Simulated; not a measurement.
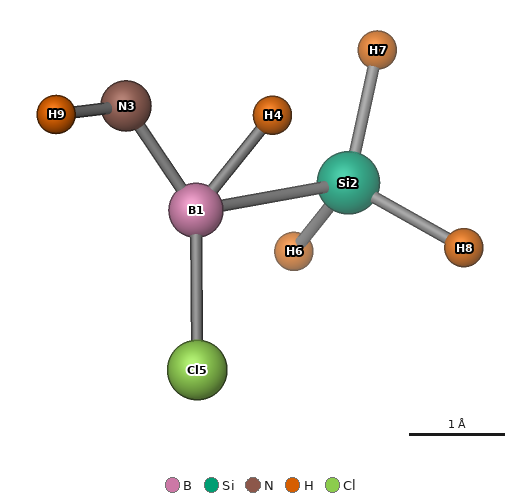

**Figure 1.** The starting structure (ball-and-stick view, seen at a tilt; atoms are numbered from 1 in the order of the input).

Run report: BSiNH$_{5}$Cl, molecular dynamics (part 1 of 3)

System: BSiNH$_{5}$Cl.
Method: RKS PBE0/def2-SVP.

It belongs to a series of runs on one base structure; here: dynamics from the highest image of the converged band. Figures and captions count atoms from 1; the log counts them from 0 in places.

## Input file
```yaml
crystal:
  periodic: [false, false, false]
  atoms:
    - { symbol: B, position_ang: [-0.268117, 0.852875, 0.072347] }
    - { symbol: Si, position_ang: [0.345194, -1.195299, 0.320638] }
    - { symbol: "N", position_ang: [-0.846983, 1.134878, -1.12191] }
    - { symbol: H, position_ang: [0.418024, 0.258378, -0.861305] }
    - { symbol: Cl, position_ang: [0.16266, 1.765191, 1.540898] }
    - { symbol: H, position_ang: [-0.70575, -1.623779, 1.290082] }
    - { symbol: H, position_ang: [0.294935, -2.060954, -0.893512] }
    - { symbol: H, position_ang: [1.693895, -1.248084, 0.949148] }
    - { symbol: H, position_ang: [-1.093959, 2.116794, -1.296386] }
basis:
  gaussian: { orbitals: def2-SVP }
hamiltonian:
  xc: pbe0
md:
  timestep: 0.5
  n_steps: 200
  ensemble: nve
  temperature: 100.0
  initial_velocities: maxwell_boltzmann
  seed: 9834
```

Hardware: 2 threads of Intel Xeon (Sapphire Rapids), 16 GiB of memory available, shared host.

Run as:
```bash
dft run input.yaml --threads 2 --pin off --max-ram 3072MiB --backend cpu --events-out ev --progress --plain --runs-dir out
```

## Log
```
Engine: dft, x86_64-unknown-linux-gnu
Functional definition: PBE0
  parameter a = 0.25
  parameter kappa = 0.804
  parameter beta = 0.06672455060314922
  exchange = (1 - a)*pbe_x(kappa = kappa, mu = beta*pi^2/3) + a*exact_x
  correlation = pbe_c(beta = beta)
947 factors; integrals over basis functions are off by at most 2.8e-4 eV
mean field evaluation 1: about -22622.2967 eV, gradient 5.3e1 eV
mean field evaluation 2: about -22598.6372 eV, gradient 1.0e2 eV
mean field evaluation 4: about -22628.6257 eV, gradient 6.6e0 eV
mean field evaluation 8: about -22628.7798 eV, gradient 4.9e-1 eV
mean field evaluation 16: about -22628.7804 eV, gradient 4.3e-5 eV
mean field -22628.78038502 eV, -831.5923408112 hartree, gradient 4.3e-5 eV, S^2 0.000000; 0 other end points of the search recorded, 0 dependent functions left out
the calculation of the forces begins
reference -22628.78041008 eV, -831.5923417322 hartree; 24, 24 occupied and 65, 65 virtual orbitals, 947 factors
md step     0: t =     0.00 fs  T =   100.0 K  F+E_penalty+E_count = -22628.78038502 eV  E_kin = 0.090482 eV  conserved = -22628.68990302 eV  (27 SCF iters)
these checks for a lower state are left out or cut short: starts, cluster_reference, orbital_swaps, neighbouring_geometries, increment
947 factors; integrals over basis functions are off by at most 2.8e-4 eV
mean field -22628.77887345 eV, -831.5922852622 hartree, gradient 1.8e-5 eV, S^2 0.000000; 0 other end points of the search recorded, 0 dependent functions left out
the calculation of the forces begins
reference -22628.77889852 eV, -831.5922861834 hartree; 24, 24 occupied and 65, 65 virtual orbitals, 947 factors
md step     1: t =     0.50 fs  T =    98.3 K  F+E_penalty+E_count = -22628.77887345 eV  E_kin = 0.088986 eV  conserved = -22628.68988779 eV  (26 SCF iters)
[... from here on the SCF iterations and repeated set-up lines of each step are left out, up to the last step ...]
md step     2: t =     1.00 fs  T =    93.7 K  F+E_penalty+E_count = -22628.77459036 eV  E_kin = 0.084752 eV  conserved = -22628.68983830 eV  (26 SCF iters)
md step     3: t =     1.50 fs  T =    86.8 K  F+E_penalty+E_count = -22628.76832939 eV  E_kin = 0.078563 eV  conserved = -22628.68976592 eV  (26 SCF iters)
md step     4: t =     2.00 fs  T =    79.1 K  F+E_penalty+E_count = -22628.76124208 eV  E_kin = 0.071555 eV  conserved = -22628.68968702 eV  (26 SCF iters)
md step     5: t =     2.50 fs  T =    71.8 K  F+E_penalty+E_count = -22628.75458034 eV  E_kin = 0.064962 eV  conserved = -22628.68961858 eV  (26 SCF iters)
md step     6: t =     3.00 fs  T =    66.1 K  F+E_penalty+E_count = -22628.74942756 eV  E_kin = 0.059853 eV  conserved = -22628.68957434 eV  (26 SCF iters)
md step     7: t =     3.50 fs  T =    62.9 K  F+E_penalty+E_count = -22628.74648302 eV  E_kin = 0.056922 eV  conserved = -22628.68956148 eV  (26 SCF iters)
md step     8: t =     4.00 fs  T =    62.3 K  F+E_penalty+E_count = -22628.74595086 eV  E_kin = 0.056372 eV  conserved = -22628.68957868 eV  (25 SCF iters)
md step     9: t =     4.50 fs  T =    64.0 K  F+E_penalty+E_count = -22628.74756023 eV  E_kin = 0.057943 eV  conserved = -22628.68961740 eV  (25 SCF iters)
md step    10: t =     5.00 fs  T =    67.5 K  F+E_penalty+E_count = -22628.75070197 eV  E_kin = 0.061038 eV  conserved = -22628.68966411 eV  (25 SCF iters)
md step    11: t =     5.50 fs  T =    71.8 K  F+E_penalty+E_count = -22628.75463598 eV  E_kin = 0.064930 eV  conserved = -22628.68970567 eV  (25 SCF iters)
md step    12: t =     6.00 fs  T =    76.2 K  F+E_penalty+E_count = -22628.75869607 eV  E_kin = 0.068963 eV  conserved = -22628.68973320 eV  (25 SCF iters)
md step    13: t =     6.50 fs  T =    80.3 K  F+E_penalty+E_count = -22628.76243061 eV  E_kin = 0.072687 eV  conserved = -22628.68974357 eV  (25 SCF iters)
md step    14: t =     7.00 fs  T =    83.9 K  F+E_penalty+E_count = -22628.76565346 eV  E_kin = 0.075915 eV  conserved = -22628.68973827 eV  (25 SCF iters)
md step    15: t =     7.50 fs  T =    87.0 K  F+E_penalty+E_count = -22628.76842712 eV  E_kin = 0.078708 eV  conserved = -22628.68971935 eV  (26 SCF iters)
md step    16: t =     8.00 fs  T =    89.9 K  F+E_penalty+E_count = -22628.77103533 eV  E_kin = 0.081349 eV  conserved = -22628.68968677 eV  (26 SCF iters)
md step    17: t =     8.50 fs  T =    93.2 K  F+E_penalty+E_count = -22628.77399290 eV  E_kin = 0.084358 eV  conserved = -22628.68963525 eV  (26 SCF iters)
md step    18: t =     9.00 fs  T =    97.9 K  F+E_penalty+E_count = -22628.77811438 eV  E_kin = 0.088555 eV  conserved = -22628.68955927 eV  (24 SCF iters)
md step    19: t =     9.50 fs  T =   105.2 K  F+E_penalty+E_count = -22628.78460199 eV  E_kin = 0.095148 eV  conserved = -22628.68945446 eV  (25 SCF iters)
md step    20: t =    10.00 fs  T =   116.9 K  F+E_penalty+E_count = -22628.79511179 eV  E_kin = 0.105792 eV  conserved = -22628.68932007 eV  (26 SCF iters)
md step    21: t =    10.50 fs  T =   135.5 K  F+E_penalty+E_count = -22628.81176442 eV  E_kin = 0.122606 eV  conserved = -22628.68915890 eV  (27 SCF iters)
md step    22: t =    11.00 fs  T =   163.7 K  F+E_penalty+E_count = -22628.83710620 eV  E_kin = 0.148133 eV  conserved = -22628.68897364 eV  (32 SCF iters)
md step    23: t =    11.50 fs  T =   204.8 K  F+E_penalty+E_count = -22628.87406712 eV  E_kin = 0.185302 eV  conserved = -22628.68876558 eV  (32 SCF iters)
md step    24: t =    12.00 fs  T =   262.4 K  F+E_penalty+E_count = -22628.92596101 eV  E_kin = 0.237431 eV  conserved = -22628.68853034 eV  (31 SCF iters)
md step    25: t =    12.50 fs  T =   340.7 K  F+E_penalty+E_count = -22628.99656568 eV  E_kin = 0.308303 eV  conserved = -22628.68826289 eV  (31 SCF iters)
md step    26: t =    13.00 fs  T =   444.6 K  F+E_penalty+E_count = -22629.09023806 eV  E_kin = 0.402270 eV  conserved = -22628.68796764 eV  (31 SCF iters)
md step    27: t =    13.50 fs  T =   579.4 K  F+E_penalty+E_count = -22629.21190944 eV  E_kin = 0.524227 eV  conserved = -22628.68768194 eV  (31 SCF iters)
md step    28: t =    14.00 fs  T =   750.5 K  F+E_penalty+E_count = -22629.36661960 eV  E_kin = 0.679104 eV  conserved = -22628.68751523 eV  (31 SCF iters)
md step    29: t =    14.50 fs  T =   961.9 K  F+E_penalty+E_count = -22629.55804185 eV  E_kin = 0.870354 eV  conserved = -22628.68768795 eV  (31 SCF iters)
md step    30: t =    15.00 fs  T =  1212.3 K  F+E_penalty+E_count = -22629.78545765 eV  E_kin = 1.096937 eV  conserved = -22628.68852022 eV  (29 SCF iters)
md step    31: t =    15.50 fs  T =  1491.1 K  F+E_penalty+E_count = -22630.03941064 eV  E_kin = 1.349157 eV  conserved = -22628.69025337 eV  (29 SCF iters)
md step    32: t =    16.00 fs  T =  1774.9 K  F+E_penalty+E_count = -22630.29857087 eV  E_kin = 1.605946 eV  conserved = -22628.69262511 eV  (30 SCF iters)
md step    33: t =    16.50 fs  T =  2032.6 K  F+E_penalty+E_count = -22630.53357059 eV  E_kin = 1.839127 eV  conserved = -22628.69444355 eV  (29 SCF iters)
md step    34: t =    17.00 fs  T =  2242.1 K  F+E_penalty+E_count = -22630.72281407 eV  E_kin = 2.028675 eV  conserved = -22628.69413859 eV  (30 SCF iters)
md step    35: t =    17.50 fs  T =  2408.8 K  F+E_penalty+E_count = -22630.87154726 eV  E_kin = 2.179502 eV  conserved = -22628.69204567 eV  (29 SCF iters)
md step    36: t =    18.00 fs  T =  2557.3 K  F+E_penalty+E_count = -22631.00539716 eV  E_kin = 2.313851 eV  conserved = -22628.69154569 eV  (29 SCF iters)
md step    37: t =    18.50 fs  T =  2690.1 K  F+E_penalty+E_count = -22631.12873360 eV  E_kin = 2.434051 eV  conserved = -22628.69468276 eV  (29 SCF iters)
md step    38: t =    19.00 fs  T =  2766.6 K  F+E_penalty+E_count = -22631.20181019 eV  E_kin = 2.503306 eV  conserved = -22628.69850394 eV  (29 SCF iters)
md step    39: t =    19.50 fs  T =  2738.6 K  F+E_penalty+E_count = -22631.17740049 eV  E_kin = 2.477950 eV  conserved = -22628.69945081 eV  (27 SCF iters)
md step    40: t =    20.00 fs  T =  2595.0 K  F+E_penalty+E_count = -22631.04553143 eV  E_kin = 2.348044 eV  conserved = -22628.69748693 eV  (29 SCF iters)
md step    41: t =    20.50 fs  T =  2366.2 K  F+E_penalty+E_count = -22630.83542796 eV  E_kin = 2.140958 eV  conserved = -22628.69446962 eV  (31 SCF iters)
md step    42: t =    21.00 fs  T =  2099.5 K  F+E_penalty+E_count = -22630.59144847 eV  E_kin = 1.899657 eV  conserved = -22628.69179166 eV  (31 SCF iters)
md step    43: t =    21.50 fs  T =  1838.7 K  F+E_penalty+E_count = -22630.35358194 eV  E_kin = 1.663676 eV  conserved = -22628.68990613 eV  (31 SCF iters)
md step    44: t =    22.00 fs  T =  1615.5 K  F+E_penalty+E_count = -22630.15048438 eV  E_kin = 1.461735 eV  conserved = -22628.68874918 eV  (31 SCF iters)
md step    45: t =    22.50 fs  T =  1450.0 K  F+E_penalty+E_count = -22630.00005598 eV  E_kin = 1.311944 eV  conserved = -22628.68811199 eV  (31 SCF iters)
md step    46: t =    23.00 fs  T =  1353.3 K  F+E_penalty+E_count = -22629.91233311 eV  E_kin = 1.224523 eV  conserved = -22628.68781052 eV  (31 SCF iters)
md step    47: t =    23.50 fs  T =  1331.1 K  F+E_penalty+E_count = -22629.89216244 eV  E_kin = 1.204434 eV  conserved = -22628.68772813 eV  (31 SCF iters)
md step    48: t =    24.00 fs  T =  1384.9 K  F+E_penalty+E_count = -22629.94089200 eV  E_kin = 1.253062 eV  conserved = -22628.68783025 eV  (31 SCF iters)
md step    49: t =    24.50 fs  T =  1512.7 K  F+E_penalty+E_count = -22630.05686782 eV  E_kin = 1.368696 eV  conserved = -22628.68817144 eV  (31 SCF iters)
md step    50: t =    25.00 fs  T =  1708.3 K  F+E_penalty+E_count = -22630.23458889 eV  E_kin = 1.545674 eV  conserved = -22628.68891498 eV  (31 SCF iters)
md step    51: t =    25.50 fs  T =  1958.3 K  F+E_penalty+E_count = -22630.46227843 eV  E_kin = 1.771938 eV  conserved = -22628.69034034 eV  (31 SCF iters)
md step    52: t =    26.00 fs  T =  2238.1 K  F+E_penalty+E_count = -22630.71785067 eV  E_kin = 2.025073 eV  conserved = -22628.69277770 eV  (30 SCF iters)
md step    53: t =    26.50 fs  T =  2506.8 K  F+E_penalty+E_count = -22630.96447089 eV  E_kin = 2.268158 eV  conserved = -22628.69631249 eV  (31 SCF iters)
md step    54: t =    27.00 fs  T =  2708.1 K  F+E_penalty+E_count = -22631.15039640 eV  E_kin = 2.450368 eV  conserved = -22628.70002790 eV  (29 SCF iters)
md step    55: t =    27.50 fs  T =  2788.3 K  F+E_penalty+E_count = -22631.22398020 eV  E_kin = 2.522937 eV  conserved = -22628.70104331 eV  (29 SCF iters)
md step    56: t =    28.00 fs  T =  2739.9 K  F+E_penalty+E_count = -22631.17486927 eV  E_kin = 2.479128 eV  conserved = -22628.69574125 eV  (29 SCF iters)
md step    57: t =    28.50 fs  T =  2643.9 K  F+E_penalty+E_count = -22631.07850983 eV  E_kin = 2.392238 eV  conserved = -22628.68627158 eV  (26 SCF iters)
md step    58: t =    29.00 fs  T =  2626.0 K  F+E_penalty+E_count = -22631.05940036 eV  E_kin = 2.376059 eV  conserved = -22628.68334170 eV  (29 SCF iters)
md step    59: t =    29.50 fs  T =  2722.9 K  F+E_penalty+E_count = -22631.15472958 eV  E_kin = 2.463760 eV  conserved = -22628.69097001 eV  (29 SCF iters)
md step    60: t =    30.00 fs  T =  2836.8 K  F+E_penalty+E_count = -22631.26604211 eV  E_kin = 2.566790 eV  conserved = -22628.69925165 eV  (29 SCF iters)
md step    61: t =    30.50 fs  T =  2851.0 K  F+E_penalty+E_count = -22631.28071032 eV  E_kin = 2.579625 eV  conserved = -22628.70108496 eV  (30 SCF iters)
md step    62: t =    31.00 fs  T =  2730.5 K  F+E_penalty+E_count = -22631.16893220 eV  E_kin = 2.470642 eV  conserved = -22628.69828981 eV  (29 SCF iters)
md step    63: t =    31.50 fs  T =  2511.6 K  F+E_penalty+E_count = -22630.96710289 eV  E_kin = 2.272550 eV  conserved = -22628.69455264 eV  (28 SCF iters)
md step    64: t =    32.00 fs  T =  2250.9 K  F+E_penalty+E_count = -22630.72827248 eV  E_kin = 2.036622 eV  conserved = -22628.69165062 eV  (28 SCF iters)
md step    65: t =    32.50 fs  T =  1995.3 K  F+E_penalty+E_count = -22630.49520657 eV  E_kin = 1.805362 eV  conserved = -22628.68984473 eV  (29 SCF iters)
md step    66: t =    33.00 fs  T =  1775.2 K  F+E_penalty+E_count = -22630.29511548 eV  E_kin = 1.606241 eV  conserved = -22628.68887475 eV  (31 SCF iters)
md step    67: t =    33.50 fs  T =  1607.3 K  F+E_penalty+E_count = -22630.14280178 eV  E_kin = 1.454355 eV  conserved = -22628.68844690 eV  (30 SCF iters)
md step    68: t =    34.00 fs  T =  1499.1 K  F+E_penalty+E_count = -22630.04478072 eV  E_kin = 1.356408 eV  conserved = -22628.68837268 eV  (30 SCF iters)
md step    69: t =    34.50 fs  T =  1451.6 K  F+E_penalty+E_count = -22630.00204421 eV  E_kin = 1.313474 eV  conserved = -22628.68857055 eV  (31 SCF iters)
md step    70: t =    35.00 fs  T =  1461.3 K  F+E_penalty+E_count = -22630.01129121 eV  E_kin = 1.322249 eV  conserved = -22628.68904216 eV  (31 SCF iters)
md step    71: t =    35.50 fs  T =  1519.7 K  F+E_penalty+E_count = -22630.06493735 eV  E_kin = 1.375077 eV  conserved = -22628.68985986 eV  (30 SCF iters)
md step    72: t =    36.00 fs  T =  1612.4 K  F+E_penalty+E_count = -22630.15009848 eV  E_kin = 1.458929 eV  conserved = -22628.69116900 eV  (30 SCF iters)
md step    73: t =    36.50 fs  T =  1716.8 K  F+E_penalty+E_count = -22630.24659836 eV  E_kin = 1.553426 eV  conserved = -22628.69317216 eV  (30 SCF iters)
md step    74: t =    37.00 fs  T =  1799.7 K  F+E_penalty+E_count = -22630.32441761 eV  E_kin = 1.628407 eV  conserved = -22628.69601024 eV  (31 SCF iters)
md step    75: t =    37.50 fs  T =  1816.1 K  F+E_penalty+E_count = -22630.34265761 eV  E_kin = 1.643268 eV  conserved = -22628.69939007 eV  (26 SCF iters)
md step    76: t =    38.00 fs  T =  1717.5 K  F+E_penalty+E_count = -22630.25589743 eV  E_kin = 1.554066 eV  conserved = -22628.70183188 eV  (30 SCF iters)
md step    77: t =    38.50 fs  T =  1478.8 K  F+E_penalty+E_count = -22630.03824605 eV  E_kin = 1.338014 eV  conserved = -22628.70023245 eV  (30 SCF iters)
md step    78: t =    39.00 fs  T =  1144.3 K  F+E_penalty+E_count = -22629.72765805 eV  E_kin = 1.035403 eV  conserved = -22628.69225464 eV  (30 SCF iters)
md step    79: t =    39.50 fs  T =   850.0 K  F+E_penalty+E_count = -22629.45137752 eV  E_kin = 0.769065 eV  conserved = -22628.68231298 eV  (31 SCF iters)
md step    80: t =    40.00 fs  T =   746.3 K  F+E_penalty+E_count = -22629.35564117 eV  E_kin = 0.675260 eV  conserved = -22628.68038137 eV  (30 SCF iters)
md step    81: t =    40.50 fs  T =   864.0 K  F+E_penalty+E_count = -22629.46958162 eV  E_kin = 0.781766 eV  conserved = -22628.68781591 eV  (30 SCF iters)
md step    82: t =    41.00 fs  T =  1093.5 K  F+E_penalty+E_count = -22629.68511873 eV  E_kin = 0.989444 eV  conserved = -22628.69567488 eV  (31 SCF iters)
md step    83: t =    41.50 fs  T =  1301.8 K  F+E_penalty+E_count = -22629.87638082 eV  E_kin = 1.177882 eV  conserved = -22628.69849867 eV  (31 SCF iters)
md step    84: t =    42.00 fs  T =  1422.8 K  F+E_penalty+E_count = -22629.98487719 eV  E_kin = 1.287420 eV  conserved = -22628.69745685 eV  (30 SCF iters)
md step    85: t =    42.50 fs  T =  1456.1 K  F+E_penalty+E_count = -22630.01266967 eV  E_kin = 1.317532 eV  conserved = -22628.69513801 eV  (31 SCF iters)
md step    86: t =    43.00 fs  T =  1429.9 K  F+E_penalty+E_count = -22629.98677848 eV  E_kin = 1.293809 eV  conserved = -22628.69296902 eV  (31 SCF iters)
md step    87: t =    43.50 fs  T =  1375.8 K  F+E_penalty+E_count = -22629.93624920 eV  E_kin = 1.244891 eV  conserved = -22628.69135815 eV  (31 SCF iters)
md step    88: t =    44.00 fs  T =  1319.3 K  F+E_penalty+E_count = -22629.88404868 eV  E_kin = 1.193768 eV  conserved = -22628.69028061 eV  (30 SCF iters)
md step    89: t =    44.50 fs  T =  1278.3 K  F+E_penalty+E_count = -22629.84622215 eV  E_kin = 1.156627 eV  conserved = -22628.68959485 eV  (31 SCF iters)
md step    90: t =    45.00 fs  T =  1264.6 K  F+E_penalty+E_count = -22629.83339386 eV  E_kin = 1.144232 eV  conserved = -22628.68916192 eV  (31 SCF iters)
md step    91: t =    45.50 fs  T =  1286.1 K  F+E_penalty+E_count = -22629.85256128 eV  E_kin = 1.163680 eV  conserved = -22628.68888139 eV  (31 SCF iters)
md step    92: t =    46.00 fs  T =  1348.0 K  F+E_penalty+E_count = -22629.90841609 eV  E_kin = 1.219694 eV  conserved = -22628.68872204 eV  (27 SCF iters)
md step    93: t =    46.50 fs  T =  1453.3 K  F+E_penalty+E_count = -22630.00371665 eV  E_kin = 1.314967 eV  conserved = -22628.68874943 eV  (31 SCF iters)
md step    94: t =    47.00 fs  T =  1601.5 K  F+E_penalty+E_count = -22630.13823697 eV  E_kin = 1.449063 eV  conserved = -22628.68917400 eV  (30 SCF iters)
md step    95: t =    47.50 fs  T =  1785.2 K  F+E_penalty+E_count = -22630.30566187 eV  E_kin = 1.615261 eV  conserved = -22628.69040063 eV  (31 SCF iters)
md step    96: t =    48.00 fs  T =  1983.7 K  F+E_penalty+E_count = -22630.48789780 eV  E_kin = 1.794888 eV  conserved = -22628.69300956 eV  (30 SCF iters)
md step    97: t =    48.50 fs  T =  2155.3 K  F+E_penalty+E_count = -22630.64759918 eV  E_kin = 1.950185 eV  conserved = -22628.69741455 eV  (29 SCF iters)
md step    98: t =    49.00 fs  T =  2235.2 K  F+E_penalty+E_count = -22630.72503472 eV  E_kin = 2.022431 eV  conserved = -22628.70260395 eV  (30 SCF iters)
md step    99: t =    49.50 fs  T =  2159.7 K  F+E_penalty+E_count = -22630.65812116 eV  E_kin = 1.954133 eV  conserved = -22628.70398789 eV  (30 SCF iters)
md step   100: t =    50.00 fs  T =  1940.7 K  F+E_penalty+E_count = -22630.45095224 eV  E_kin = 1.755984 eV  conserved = -22628.69496810 eV  (29 SCF iters)
md step   101: t =    50.50 fs  T =  1736.7 K  F+E_penalty+E_count = -22630.25179977 eV  E_kin = 1.571401 eV  conserved = -22628.68039912 eV  (30 SCF iters)
md step   102: t =    51.00 fs  T =  1748.9 K  F+E_penalty+E_count = -22630.26318456 eV  E_kin = 1.582458 eV  conserved = -22628.68072629 eV  (29 SCF iters)
md step   103: t =    51.50 fs  T =  1969.5 K  F+E_penalty+E_count = -22630.47872146 eV  E_kin = 1.782029 eV  conserved = -22628.69669245 eV  (30 SCF iters)
md step   104: t =    52.00 fs  T =  2177.7 K  F+E_penalty+E_count = -22630.67744928 eV  E_kin = 1.970447 eV  conserved = -22628.70700181 eV  (29 SCF iters)
md step   105: t =    52.50 fs  T =  2201.5 K  F+E_penalty+E_count = -22630.69739127 eV  E_kin = 1.991984 eV  conserved = -22628.70540710 eV  (29 SCF iters)
md step   106: t =    53.00 fs  T =  2035.6 K  F+E_penalty+E_count = -22630.54094086 eV  E_kin = 1.841874 eV  conserved = -22628.69906644 eV  (30 SCF iters)
md step   107: t =    53.50 fs  T =  1763.8 K  F+E_penalty+E_count = -22630.28945516 eV  E_kin = 1.595923 eV  conserved = -22628.69353265 eV  (30 SCF iters)
```

Time and hardware: the PBE0/def2-SVP dynamics run behind this (9 atoms in its input) took 4.7 min of wall time on 2 threads of Intel Xeon Platinum 8488C (Sapphire Rapids). The machine was shared, so the time is rough. The program was a development build.
